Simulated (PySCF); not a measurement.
# CoOF: frequency calculation

- system: CoOF
- method: RKS-based PBE0, Co def2-TZVP, O def2-TZVP, F def2-TZVP; non-relativistic Hamiltonian; density fitting (PySCF 2.14.0)

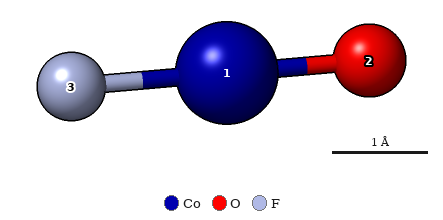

Fig. 1: The structure (ball-and-stick view, seen at a tilt; atoms are numbered from 1 in the order of the input). Sticks mark near contacts. Bond lengths as drawn: Co–F 1.68 Å and Co–O 1.55 Å.

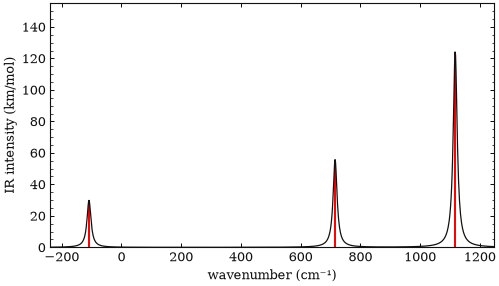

Fig. 2: Harmonic infrared spectrum, unscaled: sticks (degenerate modes added up, dark ones marked on the axis) with a Lorentzian envelope of 16 cm⁻¹ full width, scaled to the tallest stick; imaginary modes are drawn at negative wavenumbers. 4 modes from 109i to 1117 cm⁻¹, 2 imaginary beyond 8i (109i, 109i cm⁻¹): not a minimum. The strongest line is at 1117 cm⁻¹ (124 km/mol). All modes, in cm⁻¹ (km/mol): 109i (14.9), 109i (14.9), 715 (55), 1117 (124).

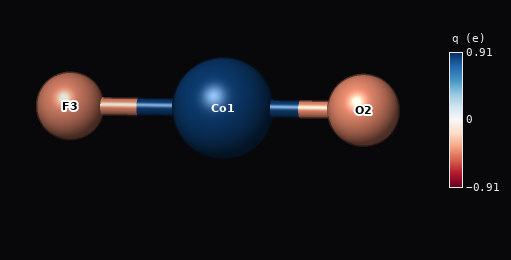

Fig. 3: Mulliken charges, as the colour of each atom (ball-and-stick view, seen at a tilt; atoms are numbered from 1 in the order of the input). By element: Co +0.86, O −0.43 and F −0.43 e.

The input that produced these results follows, with the program's output.

### The input
```python
from pyscf import gto, scf, dft
mol = gto.M(atom='''
Co     0.000000    -0.000000    -0.077685
O      0.000000    -0.000000    -1.622854
F      0.000000     0.000000     1.607017''',
    basis={'Co': 'def2-TZVP', 'O': 'def2-TZVP', 'F': 'def2-TZVP'},
    charge=0, spin=0)
mf = dft.RKS(mol, xc='PBE0')
mf.grids.atom_grid = (75, 302)
aux = {'Co': 'def2-universal-JKFIT', 'O': 'def2-universal-JKFIT', 'F': 'def2-universal-JKFIT'}
mf = mf.density_fit(auxbasis=aux)
mf.conv_tol = 1e-09
mf.diis_space = 10
mf.max_cycle = 60
mf.verbose = 4
mf.kernel()
```

The script is an equivalent of the set-up of the self-consistent field. The run itself was carried out by a driver, which started from the orbitals of the step before it where there was one and computed the further properties.

Command:
```bash
OMP_NUM_THREADS=2 python axn.py task.json out
```

### What the program printed
```
init E= -1557.42725303755
  HOMO = -0.315791480025666  LUMO = -0.184543208092042  gap/eV = 3.57145
cycle= 1 E= -1557.42725303733  delta_E= 2.21e-10  |g|= 4.27e-05  |ddm|= 1.38e-05
  HOMO = -0.315786593920478  LUMO = -0.184536317678605  gap/eV = 3.57150
cycle= 2 E= -1557.42725302775  delta_E= 9.57e-09  |g|= 0.000284  |ddm|= 9.02e-05
  HOMO = -0.315791082119944  LUMO = -0.184542579290007  gap/eV = 3.57145
cycle= 3 E= -1557.42725303755  delta_E= -9.79e-09  |g|= 3.6e-06  |ddm|= 7.76e-05
  HOMO = -0.315790930505905  LUMO = -0.184542413282385  gap/eV = 3.57145
cycle= 4 E= -1557.42725303755  delta_E= 9.09e-13  |g|= 2.05e-07  |ddm|= 1.66e-06
  HOMO = -0.315790928951301  LUMO = -0.184542407870418  gap/eV = 3.57145
Extra cycle  E= -1557.42725303755  delta_E= 6.82e-13  |g|= 9.7e-07  |ddm|= 3.49e-07
converged SCF energy = -1557.42725303755
```

### Key numbers

```tsv
quantity	value
outcome	converged
total energy	−1557.427253 hartree
HOMO	−8.59 eV
LUMO	−5.02 eV
zero-point energy	0.004175 hartree
dipole moment	0.22 D
wavenumbers, lowest and highest	109i and 1117 cm⁻¹
hardware	2 threads of Arm Neoverse V2, 24 GiB of memory available, shared host
wall time	22 s (CPU time 39 s)
peak memory	0.97 GiB
```
